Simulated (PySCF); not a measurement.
**C$_{5}$H$_{14}$N$_{2}$Si (SMILES CCCN1CCN[SiH2]1): density, localisation and related maps**

```yaml
atoms:
  - { symbol: C, position_ang: [3.3270, 0.0575, 0.3972] }
  - { symbol: C, position_ang: [1.8477, 0.2936, 0.6493] }
  - { symbol: C, position_ang: [0.9500, -0.4474, -0.3286] }
  - { symbol: N, position_ang: [-0.4465, -0.2226, -0.0663] }
  - { symbol: C, position_ang: [-1.3869, -0.9959, -0.8537] }
  - { symbol: C, position_ang: [-2.7863, -0.6468, -0.3533] }
  - { symbol: N, position_ang: [-2.7674, 0.7798, -0.0770] }
  - { symbol: Si, position_ang: [-1.1814, 1.2850, 0.4151] }
  - { symbol: H, position_ang: [3.5803, -1.0111, 0.4830] }
  - { symbol: H, position_ang: [3.9510, 0.6049, 1.1190] }
  - { symbol: H, position_ang: [3.6198, 0.3856, -0.6130] }
  - { symbol: H, position_ang: [1.6353, 1.3773, 0.5866] }
  - { symbol: H, position_ang: [1.5780, -0.0132, 1.6737] }
  - { symbol: H, position_ang: [1.2259, -0.1586, -1.3682] }
  - { symbol: H, position_ang: [1.1621, -1.5323, -0.2552] }
  - { symbol: H, position_ang: [-1.1937, -2.0785, -0.7425] }
  - { symbol: H, position_ang: [-1.3048, -0.7634, -1.9383] }
  - { symbol: H, position_ang: [-3.0142, -1.2545, 0.5466] }
  - { symbol: H, position_ang: [-3.5383, -0.9027, -1.1195] }
  - { symbol: H, position_ang: [-3.6285, 1.1709, 0.2823] }
  - { symbol: H, position_ang: [-0.7033, 2.5055, -0.3190] }
  - { symbol: H, position_ang: [-1.0050, 1.5912, 1.8737] }
```

Geometry: PBE0-D3(BJ)/def2-SVP.

The calculation used PBE0/pcSseg-1, SCF density, gas phase, non-relativistic (PySCF 2.14.0).

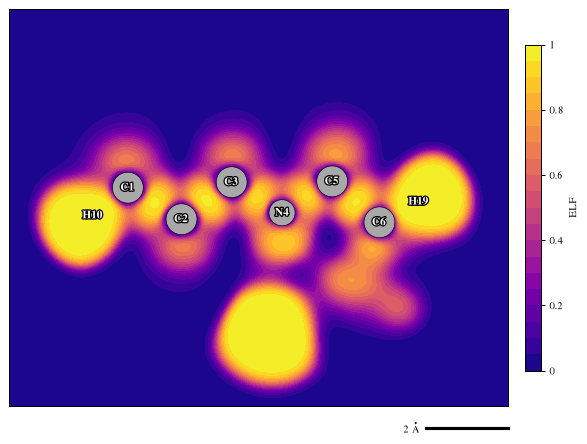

Figure 1. ELF on the plane of atoms C2, C3 and N4. Grey discs cover the atomic cores.

### Describe what can be read from this map.

The plane passes through C, N and H nuclei. C–N (1.44 Å): the ELF peaks at about 0.90 between the atoms; a shared electron pair. C–C (1.52 Å): the ELF peaks at about 0.95 between the atoms (localised, covalent bonding). C–H (1.10 Å): the ELF climbs to about 1 towards the hydrogen, as it does in any bond to H (a covalent bond by its length).

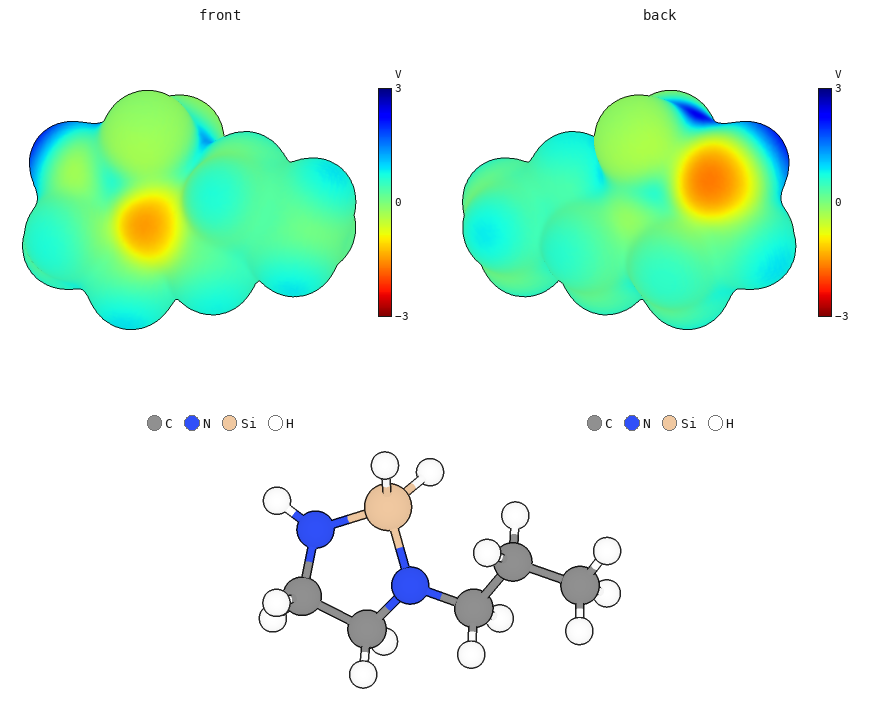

Figure 2. The electrostatic potential painted on the density surface at 0.004 e/bohr³, seen from the front and from behind; the colour scale runs from red (negative) to blue (positive). The bare structure is drawn below in the same view.

### Where is the surface potential most negative and most positive?

The most negative region (about −1.6 V, or −37 kcal/mol for a unit charge) lies over N7, the most positive (about +2.0 V, or +46 kcal/mol for a unit charge) over Si8 and H20. N7 is a likely acceptor of a hydrogen bond.

### How polar is the molecule by this calculation?

Its dipole moment is 0.78 D.

The PBE0/pcSseg-1 NMR shielding run behind this (22 atoms in its input) took 27 s (wall time) on one thread of AMD EPYC 9R45, with a peak memory of 1 GiB. The host was shared, so the time is rough.
